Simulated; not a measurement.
# Single-point calculation, with input and output: SnPd₃

- system: SnPd₃ (4 atoms in the cell)
- method: DFT, PBE, all-electron datasets made for the crystal, no spin polarisation

Figures and captions count atoms from 1; the log counts them from 0 in places.

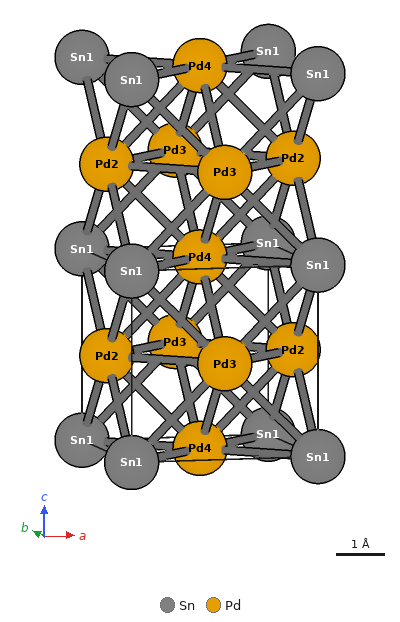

**Figure 1.** The structure as given in the input (ball-and-stick view of the cell of the calculation, repeated 1 × 1 × 2, seen slightly off an axis; atoms are numbered from 1 in the order of the input). Near neighbours in the crystal (not all of them lie inside the picture): Sn has 12 Pd at 2.86 Å; Pd has 8 Pd at 2.86 Å and 4 Sn at 2.86 Å.

Input
```yaml
crystal:
  lattice:
    - [4.039295977, 0.0, 0.0]
    - [0.0, 4.039295977, 0.0]
    - [0.0, 0.0, 4.03912122]
  atoms:
    - { symbol: Sn, position: [0.0, 0.0, 0.0] }
    - { symbol: Pd, position: [0.0, 0.5, 0.5] }
    - { symbol: Pd, position: [0.5, 0.0, 0.5] }
    - { symbol: Pd, position: [0.5, 0.5, 0.0] }
kpoints:
  mp_grid: { grid: [9, 9, 10] }
scf:
  occupations: { method: fermi_dirac, width: 0.05 }
  convergence: { dr2_threshold: 1.0e-08 }
  mixing: { algorithm: msr1, beta: 0.05 }
hamiltonian:
  xc: pbe
  pseudopotentials: { kind: all_electron, datasets: crystal }
output:
  forces: true
  stress: true
  eigenvalues: true
  efg: { contact_densities: true }
```

Machine: 1 thread of Intel Xeon (Sapphire Rapids), 64 GiB of memory available, shared host.

Launched with:
```bash
dft run input.yaml --threads 1 --pin off --max-ram 3072MiB --backend cpu --events-out ev --progress --plain --runs-dir out
```

What the program printed
```
Warning: 32 symmetry operations that the atoms keep within the bar at which the run's group was sought (crystal.symmetry.tolerance 1.0e-5, or twice it) were not taken beside the 16 unitary ones that the detection took (of a slab, those that keep its plane). If the more symmetric cell is meant, write the vectors of crystal.lattice to more decimals, or, with the positions in fractional coordinates, give it by lengths and angles (which lays the cell in the standard orientation, to which the deck's other Cartesian keys then refer), with the lengths that are meant to be equal typed equal, the angles likewise, and each angle that the symmetry fixes typed at its exact value (of a frozen-density pass: in the run whose state it reads). The detection then takes those 32 too, where the atoms keep them as a group. The lattice (crystal.lattice as typed, or as saved on a frozen-density pass laid at its state's geometry) misses each of them by more than the tolerance, the farthest off changing a squared length by the fraction 8.7e-5. The run does not impose them: its cell is that one, or, where this deck is also told that its lattice was moved onto its group, that cell laid onto the operations that were taken. If the cell is strained on purpose, what lies past the tolerance is rightly left out.
hamiltonian.pseudopotentials.datasets: crystal makes datasets for this crystal and solves the spheres of its atoms anew in each pass: cutoff 260.0 eV, the density's 1040.0 eV; recipe 7e89b3d869dd.33, for an error of 0.50 meV an atom under PBE, 2.0 meV for the cell; an energy difference from a run of another recipe may be off by several times the error for the cell, under r2SCAN by more, where some 0.1 meV an atom stays at smaller errors; Pd in spheres of 1.376 Å, 10 of its electrons in bands, 8 on its site; Sn in spheres of 1.376 Å, 14 of its electrons in bands; only band paths and densities of states list, in semicore columns, the levels of the semicore shells that are solved separately: 4s of Pd, 4p of Pd
band count auto-derived: 28 (N_el = 44.0; filled up to band 22; 27 by the electrons, moments and atoms)
Pd, Sn: output.efg is read without spin–orbit coupling, which moves field gradients at and beside such atoms by some per cent and up to a factor of two; PAW files take it under magnetization.noncollinear and magnetization.spin_orbit
Engine: dft, x86_64-unknown-linux-gnu
Pseudopotentials: kind: all_electron
Pseudopotential: Sn, paw, valence charge 14, recommended cutoff 260 eV (normal), crystal/all_electron/pbe/scalar/gaussian/Sn, Koelling and Harmon's equation, gaussian nucleus
Pseudopotential: Pd, paw, valence charge 18, recommended cutoff 260 eV (normal), crystal/all_electron/pbe/scalar/gaussian/Pd, Koelling and Harmon's equation, gaussian nucleus
Functional definition: PBE
  parameter kappa = 0.804
  parameter beta = 0.06672455060314922
  exchange = pbe_x(kappa = kappa, mu = beta*pi^2/3)
  correlation = pbe_c(beta = beta)
Crystal: 4 atoms, lattice volume = 65.902 Å³
Basis set: ecut = 260 eV, 619 PW (Γ), exchange–correlation on 48×48×48 points (8 copies of the dense FFT grid, shifted against one another)
Bands: 28, of which v1, the nominal top of the filled ones, is band 22 counted from 1 (21 counted from 0)
Symmetry: 16 space group operations
Space group: P4/mmm (ITA 123), of the structure as read, at distance tolerance 4.0e-5 Å
k-points: 90 of 810
Non-local potential: Sn, projectors of the file, l = 0: 1, l = 1: 1, l = 2: 2
Non-local potential: Pd, projectors of the file, l = 0: 1, l = 1: 1, l = 2: 2
PAW form: soft (Blöchl's): semilocal exchange-correlation on the pseudo side does not see the compensation charge
PAW one-centre angular grid: Sn, 590 points (default); XC on its mesh's 1863 points in the sphere
PAW one-centre angular grid: Pd, 590 points (default); XC on its mesh's 1877 points in the sphere
Initial density: superposition of atomic densities (neutral atoms: chi_scale 0, normalization atom)
Initial wavefunctions: pseudopotential atomic-orbital guess
Functional: x = pbe(κ = 0.804, μ = 0.2195149727645171), c = pbe(β = 0.06672455060314922)
iter 1 solved again at ethr=5.74e-3 eV; its pass at ethr=1.00e-1 eV (dr2=2.53e0 eV) is discarded
SCF iter   1: F=—  HF=-580012.150936 eV  |F-HF|=—  |Δ(HF+E_count)|=         —  Δρ=6.31e-2  dr2=2.58e0  ethr=5.74e-3  ⟨swp⟩=2.8  Hψ=12710  notcnv=0
preconditioner: auto → Kerker (q_TF=auto, 2.551 Å⁻¹)  [metal: Δε(μ)=0.096 eV  Ē_g=11.478 eV  σ=0.050 eV  W_gap=0.43  n_scr=18 (ndim 8)  ℏωp=30.3 eV  f_vac=0.000  D(μ)=1.10/eV (n_scr^D=6)]
SCF iter   2: F=—  HF=-580012.061702 eV  |F-HF|=—  |Δ(HF+E_count)|=   8.92e-2  Δρ=5.91e-2  dr2=2.27e0  ethr=5.74e-3  ⟨swp⟩=2.0  Hψ=4922  notcnv=0
iter 3 solved again at ethr=2.09e-4 eV; its pass at ethr=5.16e-3 eV (dr2=9.21e-2 eV) is discarded
SCF iter   3: F=—  HF=-580011.504642 eV  |F-HF|=—  |Δ(HF+E_count)|=   5.57e-1  Δρ=8.63e-3  dr2=9.26e-2  ethr=2.09e-4  ⟨swp⟩=2.6  Hψ=11104  notcnv=0  defer=2
SCF iter   4: F=—  HF=-580011.495903 eV  |F-HF|=—  |Δ(HF+E_count)|=   8.74e-3  Δρ=4.72e-3  dr2=3.22e-2  ethr=2.09e-4  ⟨swp⟩=3.0  Hψ=5209  notcnv=0  defer=1
SCF iter   5: F=—  HF=-580011.497961 eV  |F-HF|=—  |Δ(HF+E_count)|=   2.06e-3  Δρ=4.62e-3  dr2=2.21e-2  ethr=7.32e-5  ⟨swp⟩=3.0  Hψ=6106  notcnv=0
SCF iter   6: F=—  HF=-580011.492597 eV  |F-HF|=—  |Δ(HF+E_count)|=   5.36e-3  Δρ=8.04e-4  dr2=1.09e-3  ethr=5.02e-5  ⟨swp⟩=2.5  Hψ=4985  notcnv=0  defer=2
SCF iter   7: F=—  HF=-580011.492639 eV  |F-HF|=—  |Δ(HF+E_count)|=   4.22e-5  Δρ=1.04e-3  dr2=7.02e-4  ethr=2.47e-6  ⟨swp⟩=3.0  Hψ=6138  notcnv=0
SCF iter   8: F=—  HF=-580011.492485 eV  |F-HF|=—  |Δ(HF+E_count)|=   1.55e-4  Δρ=8.98e-5  dr2=6.54e-6  ethr=1.59e-6  ⟨swp⟩=2.8  Hψ=4681  notcnv=0
SCF iter   9: F=—  HF=-580011.492503 eV  |F-HF|=—  |Δ(HF+E_count)|=   1.80e-5  Δρ=2.40e-4  dr2=4.45e-5  ethr=1.49e-8  ⟨swp⟩=3.8  Hψ=6673  notcnv=0
SCF iter  10: F=—  HF=-580011.492496 eV  |F-HF|=—  |Δ(HF+E_count)|=   6.13e-6  Δρ=1.00e-4  dr2=9.05e-6  ethr=1.49e-8  ⟨swp⟩=3.3  Hψ=6077  notcnv=0
SCF iter  11: F=—  HF=-580011.492495 eV  |F-HF|=—  |Δ(HF+E_count)|=   1.39e-6  Δρ=2.89e-5  dr2=6.69e-7  ethr=1.49e-8  ⟨swp⟩=2.4  Hψ=4565  notcnv=0
SCF iter  12: F=—  HF=-580011.492495 eV  |F-HF|=—  |Δ(HF+E_count)|=   7.11e-8  Δρ=3.88e-6  dr2=1.32e-8  ethr=1.52e-9  ⟨swp⟩=3.0  Hψ=4817  notcnv=0  defer=1
SCF iter  13: F=-580011.492495 eV  HF=-580011.492495 eV  |F-HF|=3.26e-9  |Δ(HF+E_count)|=  9.31e-10  Δρ=1.96e-6  dr2=3.84e-9  ethr=3.00e-11  ⟨swp⟩=3.0  Hψ=5874  notcnv=0
SCF 1 converged in 13 iterations: F = -580011.492518 eV  dr2 = 3.84e-9
  Residual-converged pass: ⟨swp⟩=3.0  Hψ=4996  notcnv=0  max |occ|·‖R‖ = 2.1e-6 eV (tolerance 2.1e-6 eV)  dr2=3.88e-9  dr2_onsite=1.05e-9  max |Δocc| = 1.3e-9
  greatest PAW one-centre occupation: 0.991 electrons in one spin orbital (limit 2), on the Sn atom at site 0 (counted from 0), in its partial waves of l = 2
```

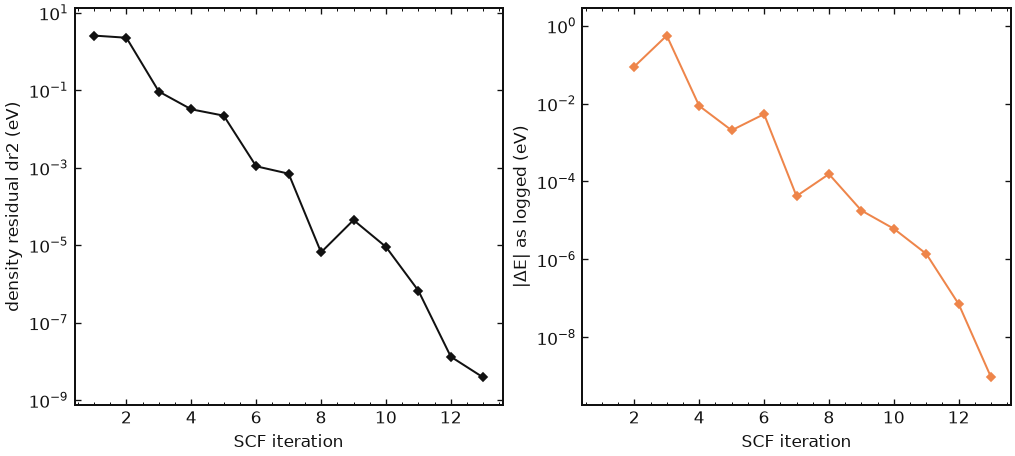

**Figure 2.** Convergence of the self-consistent field: density residual dr2 and size of the energy change against the SCF iteration. The residual comes down, with one marked jump up, by a factor of about 7, at step 9.

```
SCF converged after 13 iterations
Free energy (F): -580011.492518 eV
Harris-Foulkes:  -580011.492518 eV  (|F-HF|=3.26e-9)
Internal energy: -580011.485107 eV  (E = F + TS)
E sigma→0 (E₀):  -580011.488812 eV
Entropy (-TS):   -0.007411 eV (-1.853 meV/atom)
Past the cutoff: the bands carry plane waves up to 1.75 times it, of which those up to 1.5 times it add -0.000325 eV an atom, each by itself; the spheres take 0.000429 eV an atom off the energy for waves past 1.75 times it
By the cutoff:   a pressure is off by up to 0.010 GPa (1.2 times the spheres' own share and the shells' term, over an atom's volume, and 0.004 GPa: a bound that held against runs at twice the plane waves)
Past the cutoffs: a stress includes 0.0028 GPa for waves and charges beyond them, in addition to the slope of what the spheres take
In the spheres:  the bands' charges fall short by 9.9e-7 e at most (sound up to 1e-3), those of shells solved beside the bands by 4.2e-7 e (sound up to 5e-4)
Fermi energy:    20.297678 eV
--- Per-component energies (eV) ---
  E_band       = 580.353839
  E_kinetic    = 501.293107
  E_local      = -4964.919051  (includes V_loc(G=0)·N_el)
  E_nonlocal   = 883.342090
  E_hartree    = 2703.199249
  E_xc         = -235.776576
  E_vxc        = -276.423145  (∫ρ·V_xc dr)
  E_paw        = -586629.065641  (= ΣΔE_a)
  E_vpaw       = -18195.277507  (= ΣTr[D̂ρ^β])
  E_ewald      = -9495.502613
  E_smearing   = -0.007411  (= −TS)
  E_closure    = 17225.944328  (closes the sum)
  Σ components = -580011.492518   (vs F -580011.492518, Δ=0.00e0)
  The terms above E_closure are by the made datasets' own strengths, without shells solved beside the bands.
--- Forces (eV/Å), atoms counted from 1 ---
  atom   1  Sn    -0.00000000     0.00000000     0.00000000
  atom   2  Pd     0.00000000     0.00000000     0.00000000
  atom   3  Pd     0.00000000    -0.00000000     0.00000000
  atom   4  Pd     0.00000000     0.00000000     0.00000000
  max |Σ_I F_I| component: 2.80e-29 eV/Å
--- Stress (GPa, compression-positive) ---
       -0.065844       0.000000       0.000000
        0.000000      -0.065844       0.000000
        0.000000       0.000000      -0.052873
  P = ⅓ Tr σ = -0.0615 GPa (-0.615 kbar)
  It holds what live shells' own plane waves past their cutoff add
--- PAW observables at the nuclei: V_zz in 10²¹ V/m², potentials from the cell's mean, atoms counted from 1 ---
  atom   1  Sn V_zz =    +0.027025   η = 0.0000   by run symmetry: allowed
            electrostatic potential = -8181.166686 V   contact ρ = 1236262.070441 e/Å³
  atom   2  Pd V_zz =    -7.720878   η = 0.0052   by run symmetry: allowed
            electrostatic potential = -7254.678476 V   contact ρ = 865652.003460 e/Å³
  atom   3  Pd V_zz =    -7.720878   η = 0.0052   by run symmetry: allowed
            electrostatic potential = -7254.678476 V   contact ρ = 865652.003460 e/Å³
  atom   4  Pd V_zz =    -7.729990   η = 0.0000   by run symmetry: allowed
            electrostatic potential = -7254.679298 V   contact ρ = 865652.011238 e/Å³
--- Band table (eV; the first three rows and the last of 90) ---
  k-point 0: bands = ["-1.0495", "-1.0493", "-1.0348", "-1.0348", "-1.0347", "10.3167", "15.2744", "16.1443", "16.1448", "16.1853", "16.1857", "16.1857", "18.3243", "18.3243", "18.3249", "19.3459", "19.3468", "19.8186", "20.1997", "20.1997", "20.2002", "20.2515", "20.2524", "20.2524", "24.0922"]
  k-point 1: bands = ["-1.0484", "-1.0462", "-1.0345", "-1.0341", "-1.0341", "10.4106", "15.3374", "16.0762", "16.2052", "16.2052", "16.2086", "16.2184", "18.1841", "18.1841", "18.2887", "19.1900", "19.3435", "19.7534", "19.7859", "19.7859", "19.8410", "20.2517", "20.8628", "20.8628", "24.4216"]
  k-point 2: bands = ["-1.0461", "-1.0378", "-1.0341", "-1.0322", "-1.0322", "10.6840", "15.4838", "15.8498", "16.2517", "16.2517", "16.2733", "16.4298", "17.9205", "17.9205", "18.1903", "18.6550", "19.3227", "19.3773", "19.4024", "19.4024", "19.5766", "20.2522", "21.7123", "21.7123", "24.7117"]
  k-point 89: bands = ["-1.0459", "-1.0458", "-1.0452", "-1.0025", "-1.0017", "12.1881", "15.9731", "15.9949", "16.0727", "17.3695", "17.3852", "17.4527", "17.6408", "17.7318", "17.8210", "18.4868", "18.5856", "18.6061", "18.7683", "18.7928", "19.9212", "19.9734", "20.0090", "20.9328", "21.2132"]
```

Summary

```json
{"quantity": "outcome", "value": "converged"}
{"quantity": "space group (tolerance 0.01 Å)", "value": "Pm-3m (221)"}
{"quantity": "electrons in bands (core shells apart)", "value": "44"}
{"quantity": "free energy", "value": "−580011.4925 eV"}
{"quantity": "Fermi energy", "value": "20.298 eV"}
{"quantity": "pressure", "value": "−0.06 GPa"}
{"quantity": "largest force (length of the vector)", "value": "under 0.001 eV/Å"}
{"quantity": "wall time", "value": "29 s"}
{"quantity": "peak memory", "value": "0.81 GiB"}
```

Remarks

Settings chosen away from the usual ones: scf.convergence.dr2_threshold = 1e-08, scf.mixing.algorithm = "msr1", scf.mixing.beta = 0.05. Warnings of the run: the field gradients leave out spin–orbit coupling; near-symmetries of the structure were not used.
